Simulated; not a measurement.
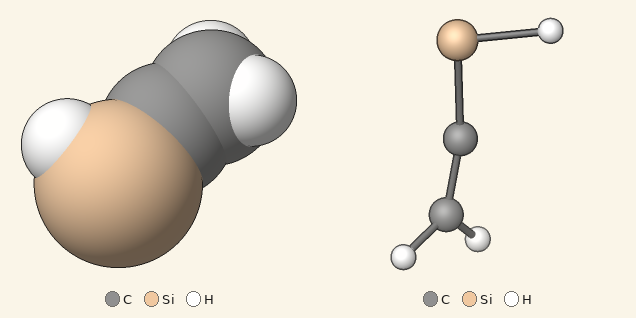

Both panels show the same species.

Charge 0, doublet. The geometry was computed by an optimisation with PBE0-D4/def2-TZVP. No frequency run is at hand to confirm it as a minimum.

Description:

Formula C2H3Si. It is an open-shell species. Coordination, clear cases only: 1 C trigonal planar; 1 Si bent.

The parts below concern this one geometry. Atoms keep their numbers from picture to picture.

### Geometry

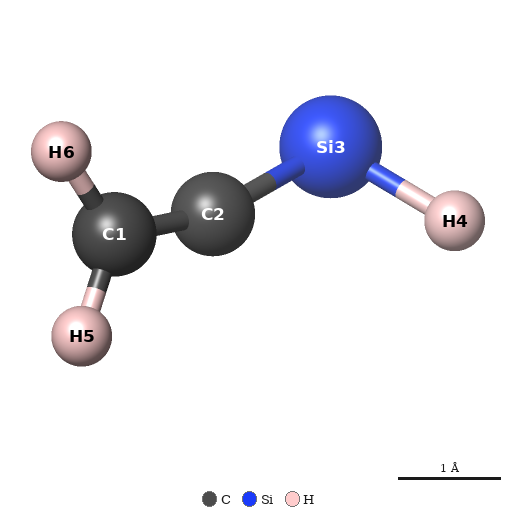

Atoms carry their numbers in the input. No frequency run is at hand to confirm it as a minimum.

Estimate the angles C2–C1–H5, C2–C1–H6, H5–C1–H6, C1–C2–Si3, C2–Si3–H4.

```
    angle  degrees
 C2–C1–H5    121.2
 C2–C1–H6    122.4
 H5–C1–H6    116.4
C1–C2–Si3    166.3
C2–Si3–H4     97.8
```

### Electronic properties

No frequency run is at hand to confirm it as a minimum. Level of theory: UKS PBE0-D4/def2-TZVPP.

Question: Estimate the HOMO energy (Kohn–Sham orbital).

Answer: −6.37 eV.

Question: What is the ⟨S²⟩ of the determinant?

Answer: 0.810.

### Charges

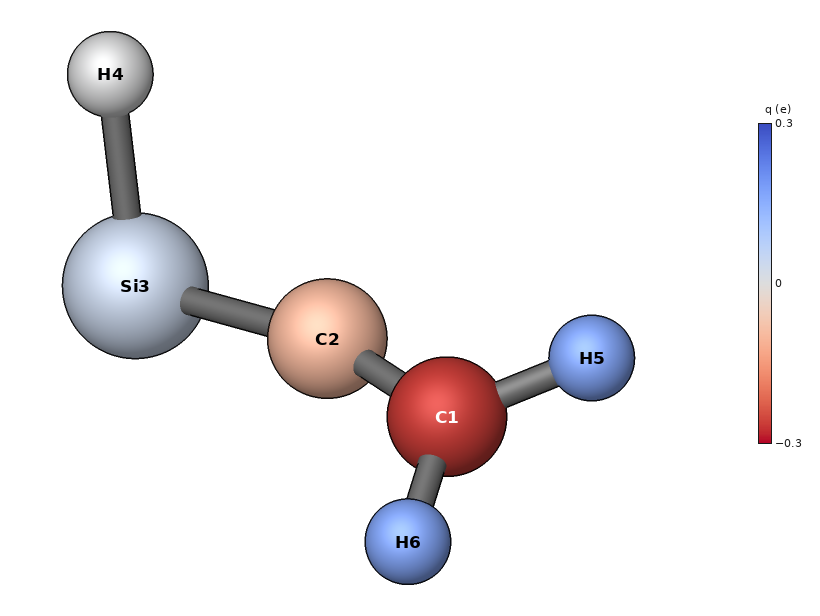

Atoms are coloured by their Mulliken charges. No frequency run is at hand to confirm it as a minimum. Properties computed with UKS PBE0-D4/def2-TZVP.

Question: Which atom carries the highest charge (most positive or least negative)?

Answer: H5, H6 (0.16 e).

Question: And the lowest?

Answer: C1 (−0.26 e).

Give the Mulliken charges atom by atom.

```json
{"atom": "C1", "value (e)": "−0.26"}
{"atom": "C2", "value (e)": "−0.10"}
{"atom": "Si3", "value (e)": "0.04"}
{"atom": "H4", "value (e)": "0.00"}
{"atom": "H5", "value (e)": "0.16"}
{"atom": "H6", "value (e)": "0.16"}
```

### Dipole moment

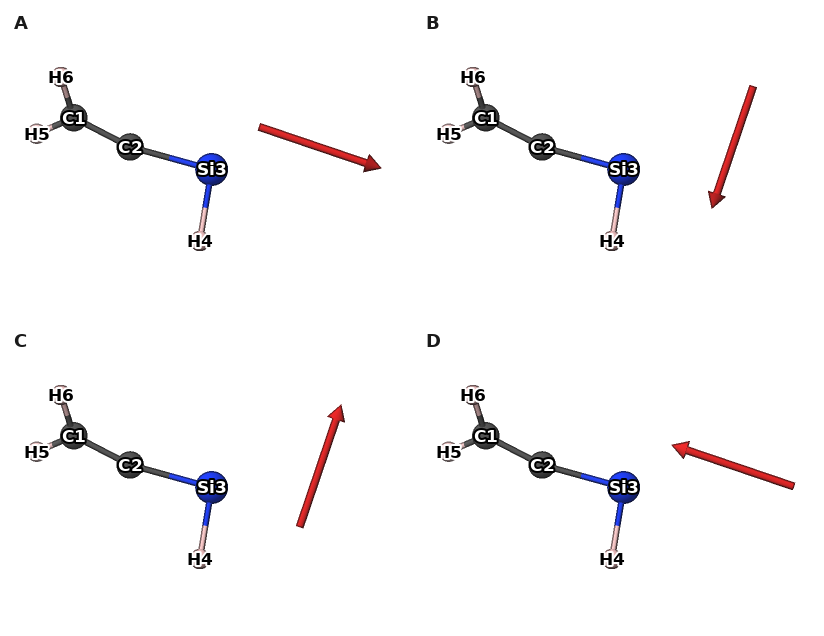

The same molecule four times, each with an arrow. No frequency run is at hand to confirm it as a minimum. Level of theory: UKS PBE0-D4/def2-TZVP.

Question: Which arrow points along the dipole moment, from the negative to the positive end?

Answer: D. The dipole moment is 1.29 D; it points from the side of H4 to the side of H5 (the outermost atoms at the two ends).

Mulliken values depend strongly on the basis set and can even reverse the polarity of a bond.

Wall times with 6 atoms in the input: PBE0-D4/def2-TZVPP, 4.1 s; PBE0-D4/def2-TZVP, 39 s. They ran on 2 threads of Arm Neoverse V1. Launch command: `dft run in.yaml --threads 2 --pin off --events-out ev --progress --plain --max-ram 4352MiB`. Each time covers all that its run computed. The hosts were shared, so the times are rough. The program was a development build.
